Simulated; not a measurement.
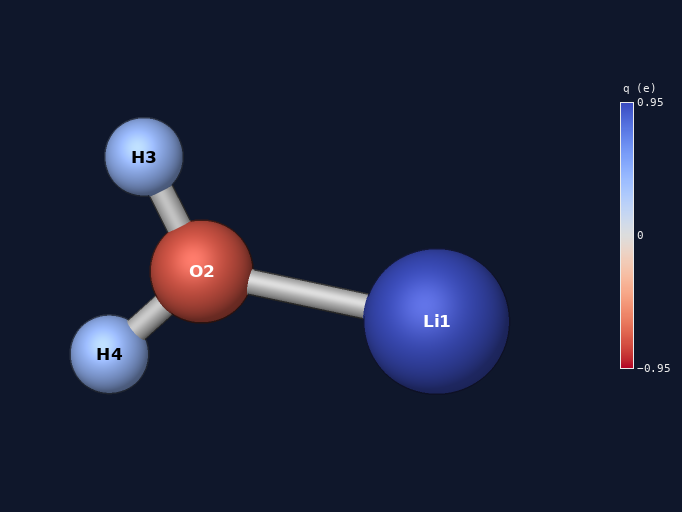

Atoms are coloured by their Mulliken charges. State: charge +1, singlet. The geometry was computed by an optimisation with PBE0-D4/def2-TZVP. No frequency run is at hand to confirm it as a minimum. Level of theory: RKS PBE0-D4/def2-TZVP.

List the Mulliken charges.

| atom | value (e) |
| --- | --- |
| Li1 | 0.94 |
| O2 | −0.74 |
| H3 | 0.40 |
| H4 | 0.40 |

Mulliken values depend strongly on the basis set and can even reverse the polarity of a bond.

The PBE0-D4/def2-TZVP relaxation behind this (4 atoms in its input) took 3.4 s of wall time on 2 threads of Arm Neoverse V1. The host was shared, so the time is rough. The program was a development build.
